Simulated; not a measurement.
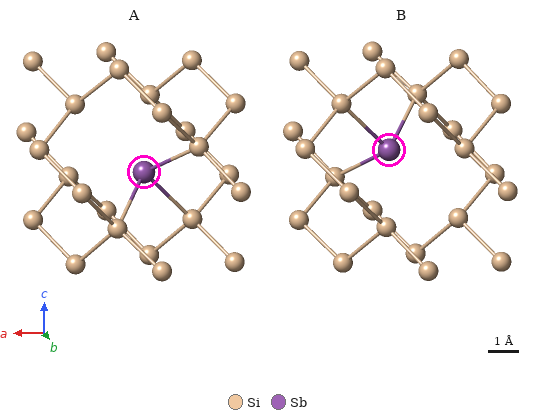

The two relaxed end points of a path for Si with a Si vacancy (63 atoms in the cell). The picture is a ball-and-stick view of the atoms within 4.8 Å of the middle of the path, seen from a free direction. The moving atom is ringed, with any periodic copies. Bonds to atoms that aren't drawn are left out.

Method: DFT PBE, scalar-relativistic, plane waves, PAW.

Settings: plane-wave cutoff 420 eV; k-point mesh 1 × 1 × 1; Gaussian smearing 0.05 eV; spin collinear; 3 movable images; climbing image; force threshold 0.05 eV/Å; iteration limit 23; starting path by straight interpolation.

### Predict the minimum-energy path and its barrier.

Forward barrier 0.069 eV, backward barrier 0.062 eV, with image 2 at the top; the reaction energy is +0.007 eV. It is a vacancy jump: a nearby atom moves into the empty site and leaves its own site empty. The Sb atom travels furthest, 1.20 Å from end to end, along [1 −1 1], on a straight line. At the highest image its nearest neighbour (Si) is 2.93 Å away, against 2.66 Å at the start, and the surrounding atoms stand up to 0.08 Å off the mean of their end positions. The band converged in 3 iterations. The largest component of the band force went from 0.28 to 0.026 eV/Å. The climbing image converged on the top of the path. Its curvatures weren't checked.

Energies of the converged images:

```tsv
image	path (Å)	E (eV)
0	0.00	0.000
1	0.33	0.036
2	0.65	0.069
3	1.01	0.033
4	1.36	0.007
```

The geometry at the top of the path:

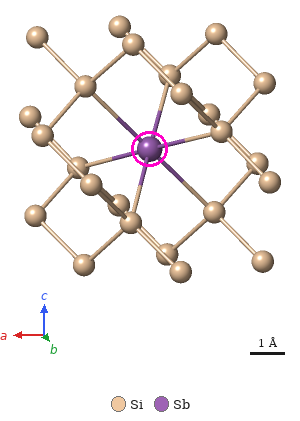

PAW datasets: the set soft_1.

Time and hardware: the PBE path search behind this (63 atoms in its input) needed 2 min of wall time on 4 threads of Intel Xeon Platinum 8259CL (Skylake/Cascade Lake), with a peak memory of 2.7 GiB. Launch command: `dft run input.yaml --threads 4 --pin off --max-ram 10240MiB --backend cpu --events-out ev --progress --plain --runs-dir out`. The host was shared, and the program was a development build.
